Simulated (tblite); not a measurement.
## C6H14B2OSi: frequency calculation

The run: frequency calculation of C6H14B2OSi, SMILES B[SiH2]B(CC#CC)OCC. Method and program: GFN2-xTB harmonic vibrations, gas phase (tblite 0.8.0).

It belongs to a series of runs on one base structure; here: H on B replaced by OC2H5.

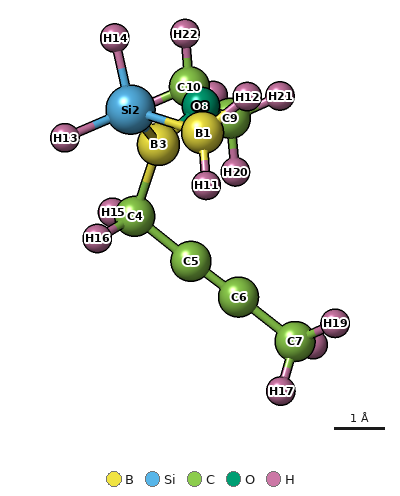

*The structure as given in the input (ball-and-stick view, seen at an oblique angle; atoms are numbered from 1 in the order of the input).*

**Results in brief**

```csv
quantity,value
outcome,converged
total energy,−766.9039 eV
zero-point energy,114.8690 kcal/mol
hardware,"1 CPU thread, shared host"
wall time,2.2 s
peak memory,0.19 GiB
```

**The input**
```
{"job": {"kind": "ir", "xc": "GFN2-xTB", "basis": "xTB"}, "charge": 0, "multiplicity": 1}
B     -0.347125     3.470083    -0.658034
Si    -1.398483     2.525259     0.676051
B     -0.833141     0.622452     0.531042
C      0.305840    -0.008269     1.487465
C      1.487339    -0.341042     0.712095
C      2.444974    -0.603272     0.038865
C      3.618622    -0.926627    -0.747468
O     -1.404114    -0.049334    -0.460889
C     -1.180265    -1.400477    -0.825550
C     -2.190023    -2.315784    -0.144622
H      0.747592     3.826254    -0.439279
H     -0.733772     3.614102    -1.754495
H     -1.207556     2.996689     2.069627
H     -2.865324     2.644838     0.530293
H     -0.051900    -0.921520     1.976081
H      0.597580     0.686090     2.279691
H      4.522399    -0.672874    -0.192625
H      3.635992    -1.992841    -0.976656
H      3.610593    -0.365836    -1.682859
H     -0.157693    -1.695508    -0.566364
H     -1.299351    -1.452751    -1.913055
H     -3.201913    -2.023454    -0.414057
H     -2.088797    -2.252463     0.936381
H     -2.023211    -3.343950    -0.454080
```

The first line tells a small driver script what to run in tblite; the rest is the geometry in Å.

Launched with:
```bash
OMP_NUM_THREADS=1 python <driver script> task.json out
```

**Output**
```
mode    cm-1     km/mol
  1      11.3      0.39
  2      24.4      0.90
  3      36.7      0.01
  4      56.0      0.02
  5      61.2      0.18
  6      84.5      0.47
  7     112.9      0.50
  8     138.5      0.40
  9     173.6      2.41
 10     189.2      1.33
 11     210.9      2.48
 12     225.7      3.29
 13     252.3      1.72
 14     296.1      0.10
 15     315.4      1.61
 16     349.0      2.49
 17     397.2     22.82
 18     424.0     25.85
 19     475.4     11.61
 20     553.7     12.42
 21     593.2     37.46
 22     650.9     49.75
 23     688.2     16.17
 24     703.1     21.69
 25     749.4     15.99
 26     777.8      3.39
 27     809.5      3.38
 28     836.8      1.67
 29     871.9    279.57
 30     898.6      5.34
 31     971.3     84.86
 32    1026.1      8.94
 33    1029.2      3.03
 34    1058.1     15.78
 35    1093.7      7.17
 36    1118.0      6.12
 37    1156.9     10.86
 38    1188.7     54.11
 39    1194.8     24.23
 40    1231.6    128.43
 41    1249.8     18.31
 42    1297.1    191.30
 43    1344.4     78.99
 44    1394.9      1.06
 45    1401.0      4.98
 46    1456.9      3.60
 47    1464.0      3.56
 48    1464.9      3.99
 49    1480.5      4.28
 50    1480.7      0.74
 51    1494.5      2.56
 52    2097.2    456.67
 53    2134.4    346.98
 54    2409.4      3.20
 55    2626.0     93.87
 56    2650.6    128.18
 57    2922.1     33.30
 58    2930.0     22.18
 59    2943.7     27.06
 60    2961.0     47.08
 61    2989.2     29.84
 62    2991.1     30.63
 63    3001.3     42.69
 64    3038.9     28.24
 65    3045.9     17.47
 66    3046.6     34.34
```

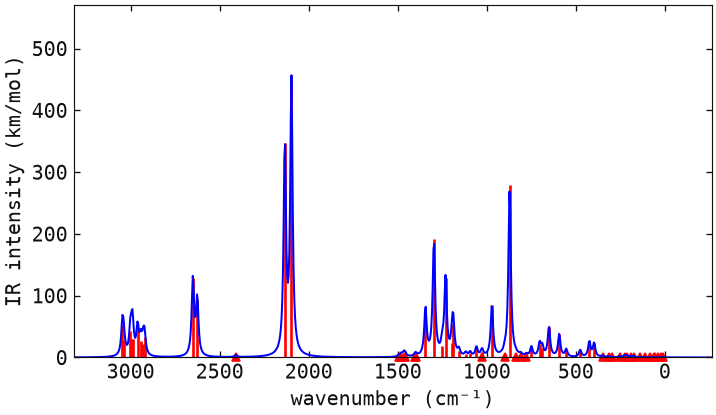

*Harmonic infrared spectrum, unscaled: sticks (degenerate modes added up, dark ones marked on the axis) with a Lorentzian envelope of 16 cm⁻¹ full width, scaled to the tallest stick.*

66 modes from 11 to 3047 cm⁻¹, none imaginary. The strongest line is at 2097 cm⁻¹ (457 km/mol).

Hardware: one thread of Arm Neoverse N1. The machine was shared with other jobs.
